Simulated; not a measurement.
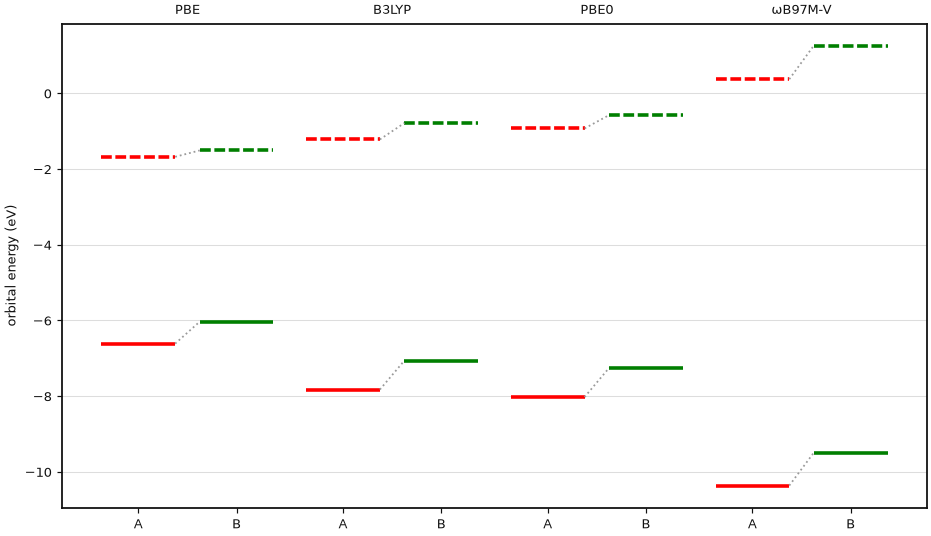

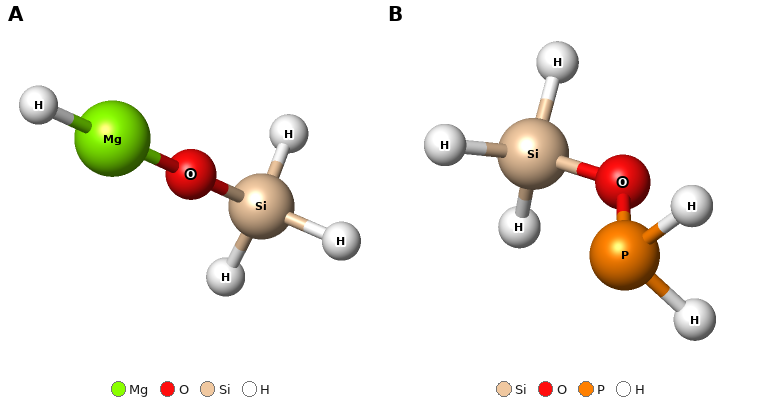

One change: A, MgSiH₄O (SMILES [MgH][O][SiH3]), becomes B, SiPH₅O (SMILES [SiH3]OP). MgH on O is replaced by PH₂. HOMO (solid) and LUMO (dashed) computed in def2-TZVPP at PBE0-D4/def2-TZVP geometries, both minima by their frequencies, gas phase. Empty levels above zero depend strongly on the basis.

What does the change do to HOMO and LUMO?

Answer. PBE: the HOMO rises by 0.58 eV, the LUMO rises by 0.17 eV, and the separation goes from 4.94 to 4.52 eV. B3LYP: the HOMO rises by 0.77 eV, the LUMO rises by 0.44 eV, and the separation goes from 6.61 to 6.28 eV. PBE0: the HOMO rises by 0.77 eV, the LUMO rises by 0.35 eV, and the separation goes from 7.10 to 6.68 eV. ωB97M-V: the HOMO rises by 0.87 eV, the LUMO rises by 0.89 eV, and the separation goes from 10.74 to 10.75 eV.

Do the functionals agree on the effect?

Answer. They agree on the direction for both levels; the HOMO shift lies between 0.58 and 0.87 eV and the LUMO shift between 0.17 and 0.89 eV, while the separations themselves differ by up to 6.2 eV between functionals.
